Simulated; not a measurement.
## The 3-layer blue phosphorene (AB) under a gate

Aim: charge, voltage and capacitance of the 3-layer blue phosphorene (AB) in a field-effect set-up.

Program: an electronic-structure code. Level of theory: plane-wave DFT, PBE-D3(BJ), built-in PAW. Results are calculated unless marked as measured.

## 1. Starting point

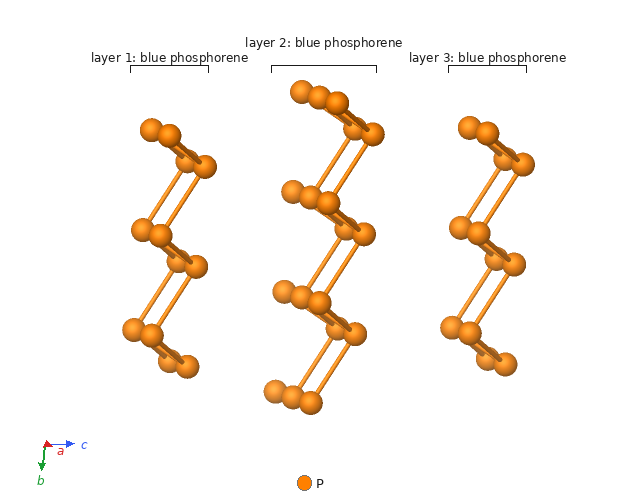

The starting structure, seen from the side, with the c axis across the page (phosphorus orange). 2×3×1 cells are drawn. Bonds to atoms that aren't drawn are left out. Some periodic images of atoms are drawn too.

The cell holds 6 atoms: 6 P. Cell: a = 3.280 Å, b = 3.280 Å, c = 51.220 Å, α = 90.0°, β = 90.0°, γ = 120.0°. Regions: layer 1: blue phosphorene, 2 atoms (2 P); layer 2: blue phosphorene, 2 atoms (2 P); layer 3: blue phosphorene, 2 atoms (2 P). Vacuum lies along c.

## 2. Relaxation

The starting cell is a guess, so the in-plane lattice and the atoms are relaxed first, with the slab cut off from its images along the normal.

Input file input.yaml:

```yaml
crystal:
  lattice:
    - [3.28, 0.0, 0.0]
    - [-1.64, 2.8405633244, 0.0]
    - [0.0, 0.0, 51.2200000002]
  atoms:
    - { symbol: P, position: [0.6666666667, 0.3333333333, 0.4012104647] }
    - { symbol: P, position: [0.3333333333, 0.6666666667, 0.4254197579] }
    - { symbol: P, position: [0.0, 0.0, 0.4878953534] }
    - { symbol: P, position: [0.6666666667, 0.3333333333, 0.5121046466] }
    - { symbol: P, position: [0.6666666667, 0.3333333333, 0.5745802421] }
    - { symbol: P, position: [0.3333333333, 0.6666666667, 0.5987895353] }
  periodic: [true, true, false]
kpoints:
  mp_grid: { grid: [12, 12, 1] }
hamiltonian:
  xc: pbe
  dispersion: d3bj
scf:
  occupations: { method: fermi_dirac, width: 0.05 }
  convergence: { dr2_threshold: 1.0e-09 }
relax:
  f_tol: 0.004
  max_steps: 90
  cell: {}
output:
  write_potential: true
  write_density: true
  volumetric_format: npy
```

Run with:

```
$ dft run input.yaml --threads 4 --pin off --max-ram 12288MiB --backend cpu --events-out ev --progress --plain --runs-dir out
```

Planned after this: gated layer, added electrons 0, start network; gated layer, added electrons 1×10¹³ per cm²; gated layer, added electrons 2×10¹³ per cm²; gated layer, added electrons 4×10¹³ per cm²; gated layer, added electrons 7×10¹³ per cm²; gated layer, added electrons 11×10¹³ per cm²; gated layer, added electrons -2×10¹³ per cm²; gated layer, added electrons -6×10¹³ per cm²; the series together; the same run with other settings; A changed input. Settings of the main run: cutoff 420 eV, 66×66×1 k-mesh, Fermi-Dirac occupations, smearing width 0.05 eV, 3 layers, stack 3-layer blue phosphorene (AB), gates one, above, added electrons 0, PAW set soft 2, distance from the layer to a gate 4 Å.

**Question.** What will these runs give for the gate voltage at 11×10¹³ electrons per cm²?

Putting 11×10¹³ electrons per cm² on the layer takes +6.34 V on the gate; how far the Fermi level moves against the bands is taken for single layers without spin and with an even electron count alone. Between the first holes and the first electrons the voltage runs over 2.71 V: the drop across the plates for that charge, plus the way of the Fermi level through the region of the 0.96 eV gap. The zero of the voltage lies where the smearing puts the uncharged Fermi level. Few carriers sample few k-points, so the slopes at the lowest densities depend on the mesh and on the temperature.

```
gap with uncharged gates                        : 0.958 eV
gate voltage at 6×10¹³ holes per cm²            : -4.02 V
gate voltage at 11×10¹³ electrons per cm²       : +6.34 V
total capacitance near 9×10¹³ electrons per cm² : 3.13 µF/cm²
```

The gates are charged sheets behind model barriers, not atoms.

Wall times in the study that this comes from, which may hold more runs than are used here (PBE-D3(BJ), P, 6 atoms, cutoff 420 eV), all on 4 threads of Arm Neoverse V2, shared host:

| run | charge | k-mesh | wall time |
| --- | --- | --- | --- |
| cell relaxation | 0 | 12×12×1 | 35 s |
| SCF, bands and DOS | 0 | 66×66×1 | 2.5 min |
| SCF and bands | -0.009167 | 66×66×1 | 2.9 min |
| SCF and bands | -0.018333 | 66×66×1 | 2.9 min |
| SCF and bands | -0.036666 | 66×66×1 | 3.1 min |
| SCF and bands | -0.064166 | 66×66×1 | 2.9 min |
| SCF and bands | -0.100832 | 66×66×1 | 2.9 min |
| SCF, bands and DOS | +0.018333 | 66×66×1 | 2.6 min |
| SCF, bands and DOS | +0.054999 | 66×66×1 | 2.8 min |
| SCF and bands (stopped at its time limit) | -0.009167 | 66×66×1 | 10 min |
| SCF and bands (altered settings) | -0.009167 | 53×53×1 | 2 min |

[Logs are printed without paths, hosts, clocks, repeated set-up lines and the standing remarks that a program may print on its own settings, such as how far it seeks lower states.]

[Hosts, paths, dates, database ids (printed as entryN), source tags and the programs' standing remarks are cut or masked in the printed files.]

[Maps of the electrostatic potential energy from the program leave out the sawtooth potential of an applied field or a dipole correction, so their vacuum need not be flat; planar profiles and work functions include it.]
